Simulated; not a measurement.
**Molecular dynamics of SiH₄BrO₂F (part 1 of 5)**

System: SiH₄BrO₂F.
Method: RKS PBE/def2-SVP.

It belongs to a series of runs on one base structure; here: dynamics from the highest image of the converged band. Figures and captions count atoms from 1; the log counts them from 0 in places.

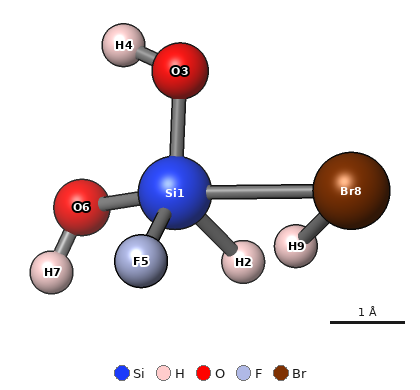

**Figure 1.** The input geometry (ball-and-stick view, seen at a tilt; atoms are numbered from 1 in the order of the input).

Summary:

```tsv
quantity	value
outcome	finished
mean temperature over the second half	1821 K
trajectory	200 steps, 100 fs
ensemble	nve
temperature in the input	300.0 K
time step	0.5 fs
potential energy (last step)	−84765.7420 eV
mean-field energy (last step)	−84765.7420 eV
largest force (length of the vector) (last step)	2.453 eV/Å
hardware	4 threads of Intel Xeon @ 2.50GHz (Skylake/Cascade Lake), 32 GiB of memory available, shared host
wall time	3.2 min (CPU time 12 min)
peak memory	0.18 GiB
```

Notes:

So short a trajectory is not equilibrated.

Input file:
```yaml
crystal:
  periodic: [false, false, false]
  atoms:
    - { symbol: Si, position_ang: [0.220519, 0.109495, 0.074181] }
    - { symbol: H, position_ang: [-0.015973, -0.159928, 1.73425] }
    - { symbol: O, position_ang: [1.710783, 0.052042, -0.643899] }
    - { symbol: H, position_ang: [1.806751, -0.820069, -1.080422] }
    - { symbol: F, position_ang: [-1.048933, 0.942121, -0.513131] }
    - { symbol: O, position_ang: [-0.253124, -1.493263, -0.138204] }
    - { symbol: H, position_ang: [-1.202945, -1.674341, -0.024614] }
    - { symbol: Br, position_ang: [1.02575, 2.292392, 1.221332] }
    - { symbol: H, position_ang: [0.342571, 0.73475, 1.811609] }
basis:
  gaussian: { orbitals: def2-SVP }
hamiltonian:
  xc: pbe
md:
  timestep: 0.5
  n_steps: 200
  ensemble: nve
  temperature: 300.0
  initial_velocities: maxwell_boltzmann
  seed: 10113
```

Run as:
```bash
dft run input.yaml --threads 4 --pin off --max-ram 5120MiB --backend cpu --events-out ev --progress --plain --runs-dir out
```

Output:
```
Engine: dft, x86_64-unknown-linux-gnu
Functional definition: PBE
  parameter kappa = 0.804
  parameter beta = 0.06672455060314922
  exchange = pbe_x(kappa = kappa, mu = beta*pi^2/3)
  correlation = pbe_c(beta = beta)
1207 factors; their error is unknown
mean field evaluation 1: about -84754.8891 eV, gradient 7.7e1 eV
mean field evaluation 2: about -84708.3643 eV, gradient 1.7e2 eV
mean field evaluation 4: about -84764.5858 eV, gradient 1.4e1 eV
mean field evaluation 8: about -84764.9020 eV, gradient 9.5e-2 eV
mean field evaluation 16: about -84764.7990 eV, gradient 6.0e-5 eV
mean field -84764.79902469 eV, -3115.0489085131 hartree, gradient 6.0e-5 eV, S^2 0.000000; 0 other end points of the search recorded, 0 dependent functions left out
the calculation of the forces begins
reference -84764.79905607 eV, -3115.0489096662 hartree; 39, 39 occupied and 73, 73 virtual orbitals, 1207 factors
md step     0: t =     0.00 fs  T =   300.0 K  F+E_penalty+E_count = -84764.79902469 eV  E_kin = 0.271446 eV  conserved = -84764.52757870 eV  (27 SCF iters)
these checks for a lower state are left out or cut short: starts, cluster_reference, orbital_swaps, neighbouring_geometries, increment
1207 factors; their error is unknown
mean field -84764.79762515 eV, -3115.0488570807 hartree, gradient 1.4e-5 eV, S^2 0.000000; 0 other end points of the search recorded, 0 dependent functions left out
the calculation of the forces begins
reference -84764.79765653 eV, -3115.0488582341 hartree; 39, 39 occupied and 73, 73 virtual orbitals, 1207 factors
md step     1: t =     0.50 fs  T =   298.5 K  F+E_penalty+E_count = -84764.79762515 eV  E_kin = 0.270067 eV  conserved = -84764.52755786 eV  (30 SCF iters)
[... from here on the SCF iterations and repeated set-up lines of each step are left out, up to the last step ...]
md step     2: t =     1.00 fs  T =   293.8 K  F+E_penalty+E_count = -84764.79333485 eV  E_kin = 0.265824 eV  conserved = -84764.52751088 eV  (30 SCF iters)
md step     3: t =     1.50 fs  T =   286.7 K  F+E_penalty+E_count = -84764.78687941 eV  E_kin = 0.259425 eV  conserved = -84764.52745465 eV  (30 SCF iters)
md step     4: t =     2.00 fs  T =   278.2 K  F+E_penalty+E_count = -84764.77913351 eV  E_kin = 0.251726 eV  conserved = -84764.52740748 eV  (30 SCF iters)
md step     5: t =     2.50 fs  T =   269.1 K  F+E_penalty+E_count = -84764.77083226 eV  E_kin = 0.243450 eV  conserved = -84764.52738188 eV  (30 SCF iters)
md step     6: t =     3.00 fs  T =   259.7 K  F+E_penalty+E_count = -84764.76237176 eV  E_kin = 0.234991 eV  conserved = -84764.52738121 eV  (30 SCF iters)
md step     7: t =     3.50 fs  T =   250.2 K  F+E_penalty+E_count = -84764.75375686 eV  E_kin = 0.226358 eV  conserved = -84764.52739874 eV  (30 SCF iters)
md step     8: t =     4.00 fs  T =   240.1 K  F+E_penalty+E_count = -84764.74470804 eV  E_kin = 0.217288 eV  conserved = -84764.52742009 eV  (30 SCF iters)
md step     9: t =     4.50 fs  T =   229.3 K  F+E_penalty+E_count = -84764.73488957 eV  E_kin = 0.207462 eV  conserved = -84764.52742790 eV  (30 SCF iters)
md step    10: t =     5.00 fs  T =   217.5 K  F+E_penalty+E_count = -84764.72417869 eV  E_kin = 0.196769 eV  conserved = -84764.52740994 eV  (30 SCF iters)
md step    11: t =     5.50 fs  T =   205.0 K  F+E_penalty+E_count = -84764.71285806 eV  E_kin = 0.185493 eV  conserved = -84764.52736485 eV  (30 SCF iters)
md step    12: t =     6.00 fs  T =   192.7 K  F+E_penalty+E_count = -84764.70162948 eV  E_kin = 0.174324 eV  conserved = -84764.52730574 eV  (30 SCF iters)
md step    13: t =     6.50 fs  T =   181.4 K  F+E_penalty+E_count = -84764.69140860 eV  E_kin = 0.164154 eV  conserved = -84764.52725486 eV  (30 SCF iters)
md step    14: t =     7.00 fs  T =   172.1 K  F+E_penalty+E_count = -84764.68298269 eV  E_kin = 0.155751 eV  conserved = -84764.52723191 eV  (30 SCF iters)
md step    15: t =     7.50 fs  T =   165.2 K  F+E_penalty+E_count = -84764.67671043 eV  E_kin = 0.149468 eV  conserved = -84764.52724228 eV  (30 SCF iters)
md step    16: t =     8.00 fs  T =   160.4 K  F+E_penalty+E_count = -84764.67243965 eV  E_kin = 0.145166 eV  conserved = -84764.52727363 eV  (30 SCF iters)
md step    17: t =     8.50 fs  T =   157.4 K  F+E_penalty+E_count = -84764.66969266 eV  E_kin = 0.142390 eV  conserved = -84764.52730267 eV  (30 SCF iters)
md step    18: t =     9.00 fs  T =   155.5 K  F+E_penalty+E_count = -84764.66801181 eV  E_kin = 0.140701 eV  conserved = -84764.52731124 eV  (29 SCF iters)
md step    19: t =     9.50 fs  T =   154.7 K  F+E_penalty+E_count = -84764.66725951 eV  E_kin = 0.139968 eV  conserved = -84764.52729178 eV  (30 SCF iters)
md step    20: t =    10.00 fs  T =   155.3 K  F+E_penalty+E_count = -84764.66773629 eV  E_kin = 0.140486 eV  conserved = -84764.52725054 eV  (30 SCF iters)
md step    21: t =    10.50 fs  T =   157.9 K  F+E_penalty+E_count = -84764.67007902 eV  E_kin = 0.142874 eV  conserved = -84764.52720460 eV  (30 SCF iters)
md step    22: t =    11.00 fs  T =   163.4 K  F+E_penalty+E_count = -84764.67500779 eV  E_kin = 0.147836 eV  conserved = -84764.52717204 eV  (29 SCF iters)
md step    23: t =    11.50 fs  T =   172.3 K  F+E_penalty+E_count = -84764.68304612 eV  E_kin = 0.155881 eV  conserved = -84764.52716545 eV  (29 SCF iters)
md step    24: t =    12.00 fs  T =   184.7 K  F+E_penalty+E_count = -84764.69432097 eV  E_kin = 0.167133 eV  conserved = -84764.52718805 eV  (29 SCF iters)
md step    25: t =    12.50 fs  T =   200.3 K  F+E_penalty+E_count = -84764.70851242 eV  E_kin = 0.181280 eV  conserved = -84764.52723241 eV  (29 SCF iters)
md step    26: t =    13.00 fs  T =   218.5 K  F+E_penalty+E_count = -84764.72497504 eV  E_kin = 0.197693 eV  conserved = -84764.52728167 eV  (29 SCF iters)
md step    27: t =    13.50 fs  T =   238.4 K  F+E_penalty+E_count = -84764.74300242 eV  E_kin = 0.215688 eV  conserved = -84764.52731477 eV  (29 SCF iters)
md step    28: t =    14.00 fs  T =   259.5 K  F+E_penalty+E_count = -84764.76215043 eV  E_kin = 0.234835 eV  conserved = -84764.52731577 eV  (29 SCF iters)
md step    29: t =    14.50 fs  T =   282.0 K  F+E_penalty+E_count = -84764.78248392 eV  E_kin = 0.255203 eV  conserved = -84764.52728109 eV  (29 SCF iters)
md step    30: t =    15.00 fs  T =   306.6 K  F+E_penalty+E_count = -84764.80461256 eV  E_kin = 0.277387 eV  conserved = -84764.52722593 eV  (29 SCF iters)
md step    31: t =    15.50 fs  T =   334.1 K  F+E_penalty+E_count = -84764.82943929 eV  E_kin = 0.302258 eV  conserved = -84764.52718085 eV  (29 SCF iters)
md step    32: t =    16.00 fs  T =   365.3 K  F+E_penalty+E_count = -84764.85769063 eV  E_kin = 0.330514 eV  conserved = -84764.52717630 eV  (30 SCF iters)
md step    33: t =    16.50 fs  T =   400.3 K  F+E_penalty+E_count = -84764.88945530 eV  E_kin = 0.362230 eV  conserved = -84764.52722486 eV  (29 SCF iters)
md step    34: t =    17.00 fs  T =   438.4 K  F+E_penalty+E_count = -84764.92399651 eV  E_kin = 0.396684 eV  conserved = -84764.52731254 eV  (29 SCF iters)
md step    35: t =    17.50 fs  T =   478.1 K  F+E_penalty+E_count = -84764.95996878 eV  E_kin = 0.432563 eV  conserved = -84764.52740587 eV  (29 SCF iters)
md step    36: t =    18.00 fs  T =   517.7 K  F+E_penalty+E_count = -84764.99593377 eV  E_kin = 0.468463 eV  conserved = -84764.52747039 eV  (29 SCF iters)
md step    37: t =    18.50 fs  T =   556.4 K  F+E_penalty+E_count = -84765.03089626 eV  E_kin = 0.503409 eV  conserved = -84764.52748715 eV  (29 SCF iters)
md step    38: t =    19.00 fs  T =   593.6 K  F+E_penalty+E_count = -84765.06459639 eV  E_kin = 0.537135 eV  conserved = -84764.52746122 eV  (29 SCF iters)
md step    39: t =    19.50 fs  T =   630.0 K  F+E_penalty+E_count = -84765.09744077 eV  E_kin = 0.570025 eV  conserved = -84764.52741609 eV  (29 SCF iters)
md step    40: t =    20.00 fs  T =   666.2 K  F+E_penalty+E_count = -84765.13014366 eV  E_kin = 0.602761 eV  conserved = -84764.52738223 eV  (29 SCF iters)
md step    41: t =    20.50 fs  T =   702.8 K  F+E_penalty+E_count = -84765.16325415 eV  E_kin = 0.635870 eV  conserved = -84764.52738367 eV  (29 SCF iters)
md step    42: t =    21.00 fs  T =   739.7 K  F+E_penalty+E_count = -84765.19677004 eV  E_kin = 0.669340 eV  conserved = -84764.52743049 eV  (29 SCF iters)
md step    43: t =    21.50 fs  T =   776.4 K  F+E_penalty+E_count = -84765.22998559 eV  E_kin = 0.702473 eV  conserved = -84764.52751289 eV  (29 SCF iters)
md step    44: t =    22.00 fs  T =   811.3 K  F+E_penalty+E_count = -84765.26165349 eV  E_kin = 0.734051 eV  conserved = -84764.52760226 eV  (29 SCF iters)
md step    45: t =    22.50 fs  T =   843.0 K  F+E_penalty+E_count = -84765.29043365 eV  E_kin = 0.762772 eV  conserved = -84764.52766122 eV  (29 SCF iters)
md step    46: t =    23.00 fs  T =   870.7 K  F+E_penalty+E_count = -84765.31547006 eV  E_kin = 0.787810 eV  conserved = -84764.52765997 eV  (29 SCF iters)
md step    47: t =    23.50 fs  T =   894.4 K  F+E_penalty+E_count = -84765.33682875 eV  E_kin = 0.809232 eV  conserved = -84764.52759674 eV  (29 SCF iters)
md step    48: t =    24.00 fs  T =   915.1 K  F+E_penalty+E_count = -84765.35551056 eV  E_kin = 0.828006 eV  conserved = -84764.52750435 eV  (29 SCF iters)
md step    49: t =    24.50 fs  T =   934.5 K  F+E_penalty+E_count = -84765.37294406 eV  E_kin = 0.845511 eV  conserved = -84764.52743349 eV  (29 SCF iters)
md step    50: t =    25.00 fs  T =   953.5 K  F+E_penalty+E_count = -84765.39020492 eV  E_kin = 0.862782 eV  conserved = -84764.52742341 eV  (29 SCF iters)
md step    51: t =    25.50 fs  T =   972.5 K  F+E_penalty+E_count = -84765.40743732 eV  E_kin = 0.879965 eV  conserved = -84764.52747281 eV  (29 SCF iters)
md step    52: t =    26.00 fs  T =   990.6 K  F+E_penalty+E_count = -84765.42387493 eV  E_kin = 0.896332 eV  conserved = -84764.52754283 eV  (29 SCF iters)
md step    53: t =    26.50 fs  T =  1006.7 K  F+E_penalty+E_count = -84765.43843121 eV  E_kin = 0.910847 eV  conserved = -84764.52758410 eV  (29 SCF iters)
md step    54: t =    27.00 fs  T =  1020.0 K  F+E_penalty+E_count = -84765.45045542 eV  E_kin = 0.922888 eV  conserved = -84764.52756693 eV  (29 SCF iters)
md step    55: t =    27.50 fs  T =  1030.8 K  F+E_penalty+E_count = -84765.46019480 eV  E_kin = 0.932700 eV  conserved = -84764.52749519 eV  (28 SCF iters)
md step    56: t =    28.00 fs  T =  1040.4 K  F+E_penalty+E_count = -84765.46874681 eV  E_kin = 0.941348 eV  conserved = -84764.52739881 eV  (28 SCF iters)
md step    57: t =    28.50 fs  T =  1050.2 K  F+E_penalty+E_count = -84765.47759807 eV  E_kin = 0.950282 eV  conserved = -84764.52731643 eV  (28 SCF iters)
md step    58: t =    29.00 fs  T =  1061.8 K  F+E_penalty+E_count = -84765.48802247 eV  E_kin = 0.960745 eV  conserved = -84764.52727720 eV  (28 SCF iters)
md step    59: t =    29.50 fs  T =  1075.7 K  F+E_penalty+E_count = -84765.50062648 eV  E_kin = 0.973339 eV  conserved = -84764.52728796 eV  (28 SCF iters)
md step    60: t =    30.00 fs  T =  1091.8 K  F+E_penalty+E_count = -84765.51523516 eV  E_kin = 0.987903 eV  conserved = -84764.52733217 eV  (28 SCF iters)
md step    61: t =    30.50 fs  T =  1109.4 K  F+E_penalty+E_count = -84765.53115222 eV  E_kin = 1.003775 eV  conserved = -84764.52737724 eV  (28 SCF iters)
md step    62: t =    31.00 fs  T =  1127.6 K  F+E_penalty+E_count = -84765.54766487 eV  E_kin = 1.020273 eV  conserved = -84764.52739200 eV  (28 SCF iters)
md step    63: t =    31.50 fs  T =  1146.3 K  F+E_penalty+E_count = -84765.56452268 eV  E_kin = 1.037157 eV  conserved = -84764.52736522 eV  (28 SCF iters)
md step    64: t =    32.00 fs  T =  1165.8 K  F+E_penalty+E_count = -84765.58210903 eV  E_kin = 1.054796 eV  conserved = -84764.52731319 eV  (28 SCF iters)
md step    65: t =    32.50 fs  T =  1186.9 K  F+E_penalty+E_count = -84765.60119855 eV  E_kin = 1.073930 eV  conserved = -84764.52726818 eV  (28 SCF iters)
md step    66: t =    33.00 fs  T =  1210.4 K  F+E_penalty+E_count = -84765.62247815 eV  E_kin = 1.095223 eV  conserved = -84764.52725469 eV  (29 SCF iters)
md step    67: t =    33.50 fs  T =  1236.6 K  F+E_penalty+E_count = -84765.64617265 eV  E_kin = 1.118897 eV  conserved = -84764.52727607 eV  (29 SCF iters)
md step    68: t =    34.00 fs  T =  1265.1 K  F+E_penalty+E_count = -84765.67198835 eV  E_kin = 1.144671 eV  conserved = -84764.52731696 eV  (29 SCF iters)
md step    69: t =    34.50 fs  T =  1295.3 K  F+E_penalty+E_count = -84765.69933198 eV  E_kin = 1.171974 eV  conserved = -84764.52735789 eV  (29 SCF iters)
md step    70: t =    35.00 fs  T =  1326.5 K  F+E_penalty+E_count = -84765.72760582 eV  E_kin = 1.200220 eV  conserved = -84764.52738562 eV  (30 SCF iters)
md step    71: t =    35.50 fs  T =  1358.3 K  F+E_penalty+E_count = -84765.75641769 eV  E_kin = 1.229022 eV  conserved = -84764.52739574 eV  (30 SCF iters)
md step    72: t =    36.00 fs  T =  1390.6 K  F+E_penalty+E_count = -84765.78564250 eV  E_kin = 1.258249 eV  conserved = -84764.52739344 eV  (29 SCF iters)
md step    73: t =    36.50 fs  T =  1423.4 K  F+E_penalty+E_count = -84765.81533310 eV  E_kin = 1.287943 eV  conserved = -84764.52739015 eV  (29 SCF iters)
md step    74: t =    37.00 fs  T =  1456.8 K  F+E_penalty+E_count = -84765.84553809 eV  E_kin = 1.318142 eV  conserved = -84764.52739641 eV  (29 SCF iters)
md step    75: t =    37.50 fs  T =  1490.6 K  F+E_penalty+E_count = -84765.87613657 eV  E_kin = 1.348721 eV  conserved = -84764.52741569 eV  (29 SCF iters)
md step    76: t =    38.00 fs  T =  1524.5 K  F+E_penalty+E_count = -84765.90679769 eV  E_kin = 1.379358 eV  conserved = -84764.52743940 eV  (29 SCF iters)
md step    77: t =    38.50 fs  T =  1557.9 K  F+E_penalty+E_count = -84765.93710944 eV  E_kin = 1.409655 eV  conserved = -84764.52745429 eV  (30 SCF iters)
md step    78: t =    39.00 fs  T =  1590.7 K  F+E_penalty+E_count = -84765.96677566 eV  E_kin = 1.439321 eV  conserved = -84764.52745504 eV  (29 SCF iters)
md step    79: t =    39.50 fs  T =  1622.7 K  F+E_penalty+E_count = -84765.99569685 eV  E_kin = 1.468244 eV  conserved = -84764.52745238 eV  (29 SCF iters)
md step    80: t =    40.00 fs  T =  1653.8 K  F+E_penalty+E_count = -84766.02381722 eV  E_kin = 1.496351 eV  conserved = -84764.52746660 eV  (29 SCF iters)
md step    81: t =    40.50 fs  T =  1683.6 K  F+E_penalty+E_count = -84766.05084352 eV  E_kin = 1.523337 eV  conserved = -84764.52750675 eV  (30 SCF iters)
md step    82: t =    41.00 fs  T =  1711.5 K  F+E_penalty+E_count = -84766.07613163 eV  E_kin = 1.548575 eV  conserved = -84764.52755652 eV  (30 SCF iters)
md step    83: t =    41.50 fs  T =  1736.6 K  F+E_penalty+E_count = -84766.09893924 eV  E_kin = 1.571355 eV  conserved = -84764.52758407 eV  (30 SCF iters)
md step    84: t =    42.00 fs  T =  1758.7 K  F+E_penalty+E_count = -84766.11889476 eV  E_kin = 1.591326 eV  conserved = -84764.52756868 eV  (29 SCF iters)
md step    85: t =    42.50 fs  T =  1778.0 K  F+E_penalty+E_count = -84766.13629023 eV  E_kin = 1.608771 eV  conserved = -84764.52751949 eV  (29 SCF iters)
md step    86: t =    43.00 fs  T =  1795.3 K  F+E_penalty+E_count = -84766.15193574 eV  E_kin = 1.624467 eV  conserved = -84764.52746902 eV  (29 SCF iters)
md step    87: t =    43.50 fs  T =  1811.7 K  F+E_penalty+E_count = -84766.16667558 eV  E_kin = 1.639229 eV  conserved = -84764.52744674 eV  (29 SCF iters)
md step    88: t =    44.00 fs  T =  1827.4 K  F+E_penalty+E_count = -84766.18091785 eV  E_kin = 1.653454 eV  conserved = -84764.52746366 eV  (29 SCF iters)
md step    89: t =    44.50 fs  T =  1842.3 K  F+E_penalty+E_count = -84766.19444791 eV  E_kin = 1.666939 eV  conserved = -84764.52750863 eV  (29 SCF iters)
md step    90: t =    45.00 fs  T =  1855.6 K  F+E_penalty+E_count = -84766.20658521 eV  E_kin = 1.679028 eV  conserved = -84764.52755674 eV  (29 SCF iters)
md step    91: t =    45.50 fs  T =  1866.6 K  F+E_penalty+E_count = -84766.21656179 eV  E_kin = 1.688980 eV  conserved = -84764.52758198 eV  (29 SCF iters)
md step    92: t =    46.00 fs  T =  1874.8 K  F+E_penalty+E_count = -84766.22394095 eV  E_kin = 1.696376 eV  conserved = -84764.52756523 eV  (29 SCF iters)
md step    93: t =    46.50 fs  T =  1880.4 K  F+E_penalty+E_count = -84766.22891820 eV  E_kin = 1.701413 eV  conserved = -84764.52750475 eV  (29 SCF iters)
md step    94: t =    47.00 fs  T =  1884.3 K  F+E_penalty+E_count = -84766.23235297 eV  E_kin = 1.704931 eV  conserved = -84764.52742174 eV  (30 SCF iters)
md step    95: t =    47.50 fs  T =  1887.8 K  F+E_penalty+E_count = -84766.23544380 eV  E_kin = 1.708087 eV  conserved = -84764.52735656 eV  (29 SCF iters)
md step    96: t =    48.00 fs  T =  1891.8 K  F+E_penalty+E_count = -84766.23912543 eV  E_kin = 1.711778 eV  conserved = -84764.52734704 eV  (29 SCF iters)
md step    97: t =    48.50 fs  T =  1896.6 K  F+E_penalty+E_count = -84766.24351436 eV  E_kin = 1.716113 eV  conserved = -84764.52740112 eV  (29 SCF iters)
md step    98: t =    49.00 fs  T =  1901.3 K  F+E_penalty+E_count = -84766.24780847 eV  E_kin = 1.720323 eV  conserved = -84764.52748541 eV  (29 SCF iters)
md step    99: t =    49.50 fs  T =  1904.5 K  F+E_penalty+E_count = -84766.25079193 eV  E_kin = 1.723246 eV  conserved = -84764.52754624 eV  (28 SCF iters)
md step   100: t =    50.00 fs  T =  1905.5 K  F+E_penalty+E_count = -84766.25164814 eV  E_kin = 1.724106 eV  conserved = -84764.52754190 eV  (29 SCF iters)
md step   101: t =    50.50 fs  T =  1904.4 K  F+E_penalty+E_count = -84766.25057048 eV  E_kin = 1.723101 eV  conserved = -84764.52746955 eV  (29 SCF iters)
md step   102: t =    51.00 fs  T =  1902.5 K  F+E_penalty+E_count = -84766.24879322 eV  E_kin = 1.721430 eV  conserved = -84764.52736315 eV  (29 SCF iters)
md step   103: t =    51.50 fs  T =  1901.8 K  F+E_penalty+E_count = -84766.24804931 eV  E_kin = 1.720774 eV  conserved = -84764.52727565 eV  (29 SCF iters)
md step   104: t =    52.00 fs  T =  1903.7 K  F+E_penalty+E_count = -84766.24975629 eV  E_kin = 1.722508 eV  conserved = -84764.52724802 eV  (29 SCF iters)
md step   105: t =    52.50 fs  T =  1908.8 K  F+E_penalty+E_count = -84766.25436904 eV  E_kin = 1.727079 eV  conserved = -84764.52729042 eV  (29 SCF iters)
md step   106: t =    53.00 fs  T =  1916.2 K  F+E_penalty+E_count = -84766.26121856 eV  E_kin = 1.733842 eV  conserved = -84764.52737670 eV  (30 SCF iters)
md step   107: t =    53.50 fs  T =  1924.6 K  F+E_penalty+E_count = -84766.26891727 eV  E_kin = 1.741459 eV  conserved = -84764.52745846 eV  (30 SCF iters)
md step   108: t =    54.00 fs  T =  1932.6 K  F+E_penalty+E_count = -84766.27611922 eV  E_kin = 1.748631 eV  conserved = -84764.52748818 eV  (30 SCF iters)
md step   109: t =    54.50 fs  T =  1939.4 K  F+E_penalty+E_count = -84766.28225024 eV  E_kin = 1.754802 eV  conserved = -84764.52744803 eV  (30 SCF iters)
md step   110: t =    55.00 fs  T =  1945.6 K  F+E_penalty+E_count = -84766.28780425 eV  E_kin = 1.760444 eV  conserved = -84764.52735980 eV  (30 SCF iters)
md step   111: t =    55.50 fs  T =  1952.6 K  F+E_penalty+E_count = -84766.29402943 eV  E_kin = 1.766755 eV  conserved = -84764.52727476 eV  (29 SCF iters)
```
